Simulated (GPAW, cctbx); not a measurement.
# How the cutoff changes the density of HfN

HfN, cubic, space group Fm3̄m (No. 225); a = 4.549 Å. Three structure factors of the conventional cell, by PBE in GPAW, with cutoffs from 300 eV to 750 eV on a 7 × 7 × 7 mesh. The geometry is the one relaxed with PBE.

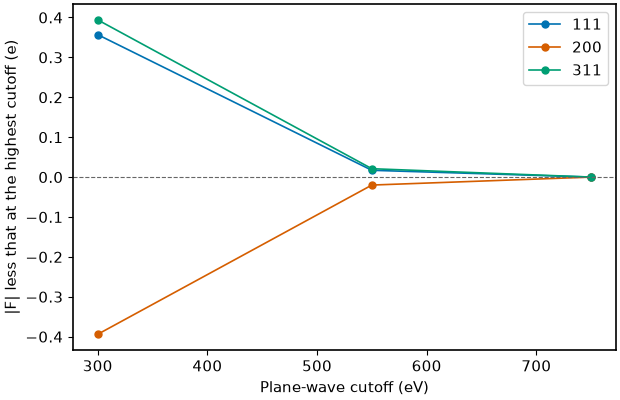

At 300 eV the worst of the three is off by 0.394 e from the last run. From 550 eV on, all three stay within 0.05 e of it. Bonding changes these structure factors by 1.38, 0.82 and 0.28 e.

Values given without a source come from calculations.

Wall times of the underlying runs (HfN), on shared hosts:

| program | run | level | atoms | k-mesh | cutoff | hardware | runs | wall time |
| --- | --- | --- | --- | --- | --- | --- | --- | --- |
| GPAW | SCF and density | PBE | 2 | 7×7×7 | 550 eV | 4 MPI ranks of Arm Neoverse V2 | 1 | 4.4 s |
| cctbx | structure factors | – | – | – | – | 1 thread of Arm Neoverse V2 | 3 | 0.17 to 0.18 s each |
| GPAW | SCF and density | PBE | 2 | 7×7×7 | 300 eV | 4 MPI ranks of Arm Neoverse V2 | 1 | 3.4 s |
| GPAW | SCF and density | PBE | 2 | 7×7×7 | 750 eV | 4 MPI ranks of Arm Neoverse V2 | 1 | 5.4 s |

Each time is that of one step. Some steps read the files of earlier runs, which need not all be listed here.
